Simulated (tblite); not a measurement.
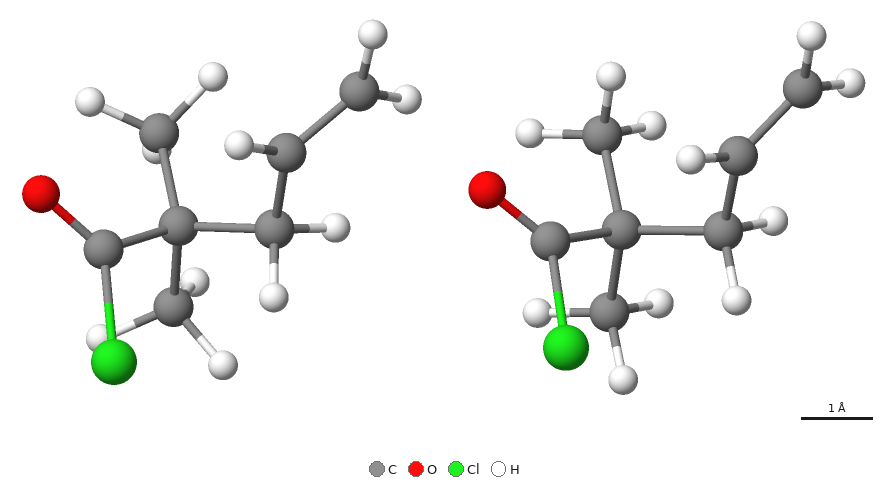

Two geometries of C$_{7}$H$_{11}$ClO, drawn at one scale. One is the start of a relaxation, the other its converged end. Style: ball-and-stick. Shown from a free direction.

The calculation used GFN2-xTB geometry optimisation, gas phase (tblite 0.8.0). 

Which one is relaxed?

The right one is the relaxed one. The largest move after the best rigid fit is that of an H atom, 0.84 Å. By element the largest moves are H 0.84 Å, Cl 0.37 Å, C 0.15 Å, O 0.13 Å. Among the contacts that change: C–H 1.135 → 1.093 Å, C–C 1.354 → 1.319 Å, C–H 1.119 → 1.087 Å, C–C 1.514 → 1.544 Å. Among the angles between lasting bonds that change: C–C–H 115.5° → 108.4°, C–C–H 122.4° → 115.3°, C–C–C 117.5° → 124.4°. Groups turn about C–C by about 50°, C–C by about 30°. After 123 geometry steps the energy has fallen by 0.676 eV. The run took 3.2 s on 1 thread of Intel(R) Xeon(R) Platinum 8259CL CPU @ 2.50GHz, with other jobs on the host.
